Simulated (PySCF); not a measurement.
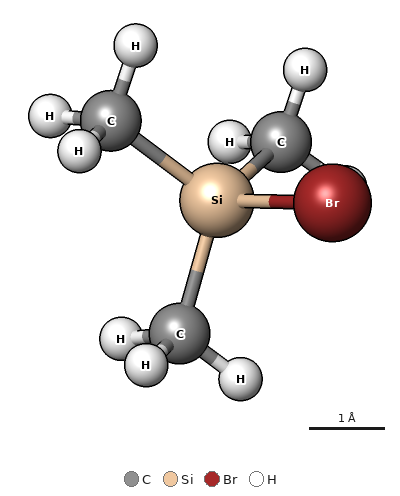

Fig. 1: The structure as given in the input (ball-and-stick view, seen at a tilt). Bond lengths as drawn: Br–Si 2.26 Å, C–H 1.04 to 1.13 Å and C–Si 1.88 to 1.89 Å.

C₃H₉BrSi: geometry relaxation

- system: C₃H₉BrSi, SMILES C[Si](C)(C)Br
- method: PBE0-D3(BJ)/def2-SVP geometry optimisation, gas phase (PySCF 2.14.0)

Input file:
```
{"job": {"xc": "PBE0", "basis": "def2-SVP", "d3": "d3bj", "grid": 2, "kind": "geom", "shake": 0.01}, "charge": 0, "multiplicity": 1}
C     -1.350014    -0.436008     1.142804
Si     0.221270    -0.261468     0.123789
C      1.081345     1.401548     0.394537
C     -0.009398    -0.637860    -1.716341
Br     1.628269    -1.854493     0.886424
H     -2.108012     0.331760     0.824709
H     -1.810007    -1.395027     1.021486
H     -1.166390    -0.256610     2.193494
H      0.484262     2.238523     0.087207
H      2.039386     1.446207    -0.129277
H      1.314637     1.558025     1.464157
H     -0.450766    -1.634655    -1.844327
H     -0.756762     0.079347    -2.175999
H      0.875702    -0.593897    -2.258255
```

The first line tells a small driver script what to run in PySCF; the rest is the geometry in Å.

Hardware: 1 CPU thread, shared host.

Command:
```bash
OMP_NUM_THREADS=1 python <driver script> task.json out
```

What the program printed:
```
step   0  E = -2982.42233997  max force = 0.058682
step   1  E = -2982.42664690  max force = 0.010730
step   2  E = -2982.42794473  max force = 0.003304
step   3  E = -2982.42841404  max force = 0.001647
step   4  E = -2982.42845800  max force = 0.000611
step   5  E = -2982.42848674  max force = 0.000470
step   6  E = -2982.42851415  max force = 0.000993
step   7  E = -2982.42855447  max force = 0.001312
step   8  E = -2982.42857876  max force = 0.000858
step   9  E = -2982.42858579  max force = 0.000227
optimisation converged
```

Trajectory as extended XYZ (Å, eV, eV/Å), 10 frames, from step=0 to step=9:
```
14
Properties=species:S:1:pos:R:3:forces:R:3 step=0 energy=-81155.84557
C    -1.3500   -0.4360    1.1428   -0.2257   1.5623  -0.9012
Si    0.2213   -0.2615    0.1238    0.2049   0.1174  -0.1864
C     1.0814    1.4016    0.3945    0.3318  -0.8779   0.7400
C    -0.0094   -0.6379   -1.7163   -3.0175   0.5892   1.1900
Br    1.6283   -1.8545    0.8864    0.0471   0.0056   0.0307
H    -2.1080    0.3318    0.8247    0.4792  -0.4192   0.0955
H    -1.8100   -1.3950    1.0215   -0.3540  -1.0273  -0.1030
H    -1.1664   -0.2566    2.1935    0.2427   0.0073   0.6406
H     0.4843    2.2385    0.0872   -0.6586   0.7282  -0.4268
H     2.0394    1.4462   -0.1293    0.1805  -0.0693  -0.2519
H     1.3146    1.5580    1.4642   -0.0981  -0.1477  -0.0864
H    -0.4508   -1.6347   -1.8443    0.0406  -0.1698   0.0505
H    -0.7568    0.0794   -2.1760    0.6829  -0.4560   0.3953
H     0.8757   -0.5939   -2.2583    2.1443   0.1572  -1.1869
14
Properties=species:S:1:pos:R:3:forces:R:3 step=1 energy=-81155.96277
C    -0.9622    0.2603    1.4773    0.0747  -0.4518   0.1719
Si    0.2505   -0.2773    0.1557   -0.1936   0.1289  -0.0420
C     1.3117    1.1589   -0.4091   -0.0123   0.1327   0.1337
C    -0.6637   -1.0898   -1.2661    0.5518  -0.0285   0.0739
Br    1.6379   -1.8104    1.0500   -0.0160  -0.0120   0.0046
H    -1.6038    1.0720    1.1233   -0.1448   0.2011  -0.1650
H    -1.6030   -0.6150    1.6815   -0.0365   0.1232   0.1152
H    -0.5006    0.5741    2.4258    0.0861  -0.0293  -0.0733
H     0.6954    1.9670   -0.8400   -0.0228  -0.0914  -0.0140
H     2.1020    0.8999   -1.1282   -0.0607  -0.1239  -0.0225
H     1.8008    1.5692    0.4875    0.0791   0.0634   0.0053
H    -1.1371   -2.0496   -1.0248    0.0366  -0.0506   0.1375
H    -1.4251   -0.4204   -1.6677   -0.2573   0.2827  -0.1353
H     0.0917   -1.2556   -2.0473   -0.0841  -0.1445  -0.1901
14
Properties=species:S:1:pos:R:3:forces:R:3 step=2 energy=-81155.99808
C    -0.9681    0.2499    1.4845   -0.1033  -0.1572  -0.0168
Si    0.2443   -0.2724    0.1563   -0.0905   0.0587  -0.0195
C     1.3068    1.1629   -0.3990    0.0325   0.1159   0.1699
C    -0.6438   -1.0817   -1.2798    0.1453   0.1107  -0.1243
Br    1.6270   -1.8093    1.0516    0.0092  -0.0313   0.0145
H    -1.6081    1.0725    1.1233    0.0359  -0.0140  -0.0050
H    -1.6200   -0.6081    1.7172   -0.0134   0.0570   0.0525
H    -0.4809    0.5661    2.4181    0.0655   0.0248  -0.0359
H     0.6859    1.9586   -0.8427   -0.0124  -0.0294  -0.0269
H     2.0827    0.8757   -1.1231   -0.0359  -0.0681  -0.0240
H     1.8111    1.5877    0.4846    0.0191   0.0183  -0.0563
H    -1.1140   -2.0371   -1.0088   -0.0232   0.0049   0.0687
H    -1.4171   -0.4056   -1.6846    0.0348  -0.0418   0.0358
H     0.0887   -1.2761   -2.0795   -0.0635  -0.0486  -0.0325
14
Properties=species:S:1:pos:R:3:forces:R:3 step=3 energy=-81156.01085
C    -0.9761    0.2364    1.4873   -0.0795  -0.0303  -0.0449
Si    0.2387   -0.2685    0.1567    0.0263  -0.0108   0.0017
C     1.3029    1.1712   -0.3853    0.0050   0.0278   0.0838
C    -0.6260   -1.0729   -1.2939    0.0143   0.0129  -0.0847
Br    1.6158   -1.8135    1.0548    0.0062  -0.0091  -0.0002
H    -1.6095    1.0639    1.1243    0.0275  -0.0110   0.0284
H    -1.6359   -0.6043    1.7518    0.0165  -0.0030   0.0066
H    -0.4592    0.5630    2.4011    0.0210   0.0366  -0.0033
H     0.6785    1.9543   -0.8451   -0.0004   0.0054  -0.0205
H     2.0609    0.8535   -1.1161   -0.0028  -0.0065  -0.0166
H     1.8240    1.6121    0.4790   -0.0032  -0.0051  -0.0290
H    -1.1046   -2.0171   -0.9937   -0.0334   0.0224   0.0080
H    -1.4001   -0.3980   -1.6977    0.0096  -0.0327   0.0211
H     0.0851   -1.2969   -2.1052   -0.0070   0.0034   0.0496
14
Properties=species:S:1:pos:R:3:forces:R:3 step=4 energy=-81156.01205
C    -0.9784    0.2327    1.4864   -0.0299  -0.0060  -0.0164
Si    0.2385   -0.2688    0.1567    0.0203  -0.0098   0.0035
C     1.3022    1.1733   -0.3813   -0.0068  -0.0002   0.0220
C    -0.6237   -1.0712   -1.2969   -0.0106   0.0044  -0.0314
Br    1.6148   -1.8158    1.0548   -0.0011   0.0018  -0.0067
H    -1.6127    1.0593    1.1249    0.0068  -0.0052   0.0112
H    -1.6343   -0.6076    1.7602    0.0147  -0.0074   0.0048
H    -0.4544    0.5675    2.3939    0.0029   0.0194  -0.0004
H     0.6777    1.9543   -0.8452    0.0018   0.0022  -0.0069
H     2.0563    0.8508   -1.1146    0.0020   0.0048  -0.0060
H     1.8271    1.6172    0.4781    0.0006  -0.0028  -0.0043
H    -1.1113   -2.0092   -0.9915   -0.0183   0.0116   0.0002
H    -1.3948   -0.3953   -1.7032    0.0112  -0.0105   0.0062
H     0.0876   -1.3040   -2.1042    0.0063  -0.0022   0.0244
14
Properties=species:S:1:pos:R:3:forces:R:3 step=5 energy=-81156.01283
C    -0.9799    0.2298    1.4861    0.0194   0.0104   0.0096
Si    0.2383   -0.2695    0.1565   -0.0007  -0.0020   0.0034
C     1.3014    1.1744   -0.3786   -0.0068  -0.0118  -0.0241
C    -0.6228   -1.0697   -1.2993   -0.0172  -0.0015   0.0199
Br    1.6143   -1.8176    1.0532   -0.0020   0.0031  -0.0065
H    -1.6197    1.0517    1.1252   -0.0128  -0.0043  -0.0078
H    -1.6271   -0.6135    1.7702    0.0067  -0.0063   0.0048
H    -0.4515    0.5765    2.3870   -0.0079   0.0009  -0.0002
H     0.6769    1.9544   -0.8446    0.0012   0.0002   0.0061
H     2.0532    0.8508   -1.1143    0.0028   0.0074   0.0042
H     1.8290    1.6192    0.4781    0.0011  -0.0003   0.0101
H    -1.1240   -1.9995   -0.9907   -0.0022   0.0008  -0.0030
H    -1.3859   -0.3896   -1.7118    0.0082   0.0135  -0.0125
H     0.0922   -1.3140   -2.0988    0.0102  -0.0101  -0.0038
14
Properties=species:S:1:pos:R:3:forces:R:3 step=6 energy=-81156.01358
C    -0.9804    0.2272    1.4866    0.0510   0.0197   0.0265
Si    0.2380   -0.2703    0.1563   -0.0169   0.0049  -0.0005
C     1.3003    1.1748   -0.3770   -0.0028  -0.0136  -0.0479
C    -0.6227   -1.0680   -1.3014   -0.0169  -0.0021   0.0510
Br    1.6140   -1.8193    1.0505   -0.0011   0.0015  -0.0040
H    -1.6305    1.0396    1.1240   -0.0248  -0.0059  -0.0200
H    -1.6145   -0.6213    1.7836   -0.0018  -0.0035   0.0039
H    -0.4494    0.5898    2.3802   -0.0123  -0.0114  -0.0007
H     0.6757    1.9552   -0.8425   -0.0004  -0.0007   0.0144
H     2.0508    0.8526   -1.1150    0.0019   0.0052   0.0102
H     1.8299    1.6189    0.4786    0.0005   0.0015   0.0164
H    -1.1421   -1.9870   -0.9905    0.0081  -0.0064  -0.0041
H    -1.3720   -0.3801   -1.7249    0.0074   0.0251  -0.0236
H     0.0974   -1.3288   -2.0904    0.0081  -0.0143  -0.0216
14
Properties=species:S:1:pos:R:3:forces:R:3 step=7 energy=-81156.01467
C    -0.9795    0.2234    1.4886    0.0675   0.0248   0.0365
Si    0.2374   -0.2713    0.1559   -0.0276   0.0107  -0.0070
C     1.2985    1.1752   -0.3755    0.0043  -0.0086  -0.0542
C    -0.6233   -1.0650   -1.3043   -0.0108  -0.0003   0.0660
Br    1.6136   -1.8220    1.0453    0.0012  -0.0014   0.0004
H    -1.6521    1.0142    1.1196   -0.0297  -0.0086  -0.0258
H    -1.5885   -0.6349    1.8088   -0.0112   0.0003   0.0008
H    -0.4475    0.6154    2.3693   -0.0124  -0.0194  -0.0013
H     0.6731    1.9574   -0.8370   -0.0023  -0.0011   0.0186
H     2.0475    0.8570   -1.1170   -0.0002   0.0002   0.0127
H     1.8305    1.6161    0.4803   -0.0009   0.0024   0.0165
H    -1.1763   -1.9631   -0.9905    0.0143  -0.0114  -0.0035
H    -1.3433   -0.3609   -1.7508    0.0058   0.0269  -0.0281
H     0.1045   -1.3583   -2.0746    0.0020  -0.0144  -0.0317
14
Properties=species:S:1:pos:R:3:forces:R:3 step=8 energy=-81156.01533
C    -0.9775    0.2213    1.4907    0.0441   0.0158   0.0254
Si    0.2370   -0.2715    0.1553   -0.0190   0.0085  -0.0083
C     1.2976    1.1755   -0.3755    0.0064  -0.0014  -0.0305
C    -0.6243   -1.0627   -1.3055   -0.0023   0.0012   0.0420
Br    1.6139   -1.8236    1.0411    0.0021  -0.0021   0.0022
H    -1.6697    0.9918    1.1144   -0.0184  -0.0069  -0.0167
H    -1.5672   -0.6442    1.8276   -0.0107   0.0016  -0.0019
H    -0.4479    0.6356    2.3625   -0.0071  -0.0130  -0.0013
H     0.6712    1.9603   -0.8309   -0.0023  -0.0006   0.0122
H     2.0459    0.8611   -1.1190   -0.0015  -0.0025   0.0074
H     1.8306    1.6123    0.4821   -0.0011   0.0010   0.0086
H    -1.2025   -1.9444   -0.9903    0.0095  -0.0079  -0.0013
H    -1.3193   -0.3457   -1.7717    0.0026   0.0143  -0.0169
H     0.1067   -1.3825   -2.0626   -0.0023  -0.0079  -0.0209
14
Properties=species:S:1:pos:R:3:forces:R:3 step=9 energy=-81156.01552
C    -0.9760    0.2212    1.4915    0.0117   0.0031   0.0076
Si    0.2372   -0.2710    0.1550   -0.0045   0.0028  -0.0040
C     1.2980    1.1758   -0.3761    0.0030   0.0016  -0.0052
C    -0.6251   -1.0621   -1.3050    0.0021   0.0009   0.0104
Br    1.6148   -1.8235    1.0398    0.0010  -0.0007   0.0012
H    -1.6756    0.9833    1.1107   -0.0046  -0.0023  -0.0047
H    -1.5605   -0.6467    1.8319   -0.0041   0.0007  -0.0019
H    -0.4495    0.6418    2.3617   -0.0021  -0.0028  -0.0007
H     0.6709    1.9622   -0.8274   -0.0008   0.0002   0.0035
H     2.0461    0.8629   -1.1202   -0.0013  -0.0016   0.0010
H     1.8309    1.6099    0.4832   -0.0001  -0.0007   0.0013
H    -1.2101   -1.9389   -0.9892    0.0020  -0.0019   0.0004
H    -1.3116   -0.3410   -1.7782   -0.0002   0.0023  -0.0036
H     0.1052   -1.3906   -2.0596   -0.0022  -0.0016  -0.0052
```

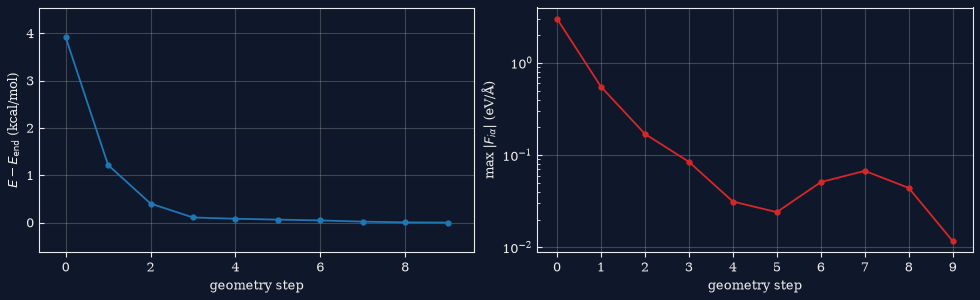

Fig. 2: Progress of the relaxation, step by step (steps are counted from 0).

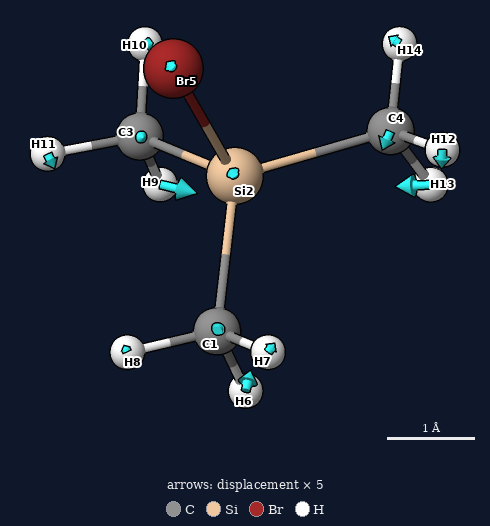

Fig. 3: The starting structure with the displacements as teal arrows, magnified 5 times (ball-and-stick view, seen at a tilt). The two geometries are laid on each other by the best rigid fit. Over 9 geometry steps the energy falls by 3.92 kcal/mol. Largest force component: 3 eV/Å at the start, 0.012 eV/Å at the end. The largest move after the best rigid fit is that of H9, 0.095 Å. Largest moves by element: H 0.095 Å, C 0.051 Å, Si 0.028 Å, Br 0.028 Å. Distances before and after: C4–H14 1.039 → 1.100 Å, C4–H13 1.133 → 1.102 Å, C1–H7 1.071 → 1.100 Å, C1–H6 1.125 → 1.102 Å. Among the angles that change: H12–C4–H13 105.2° → 108.3°, Si2–C3–H9 113.1° → 110.2°, Si2–C4–H14 113.3° → 110.8°. (Atoms are counted from 1 in the order of the input.)

Summary:

- outcome: converged
- total energy: −2982.428586 hartree
- dipole moment: 2.44 D
- point group: C3v
- wall time: 3 min
- peak memory: 0.71 GiB

Hardware: one thread of Arm Neoverse N1. The machine was shared with other jobs.
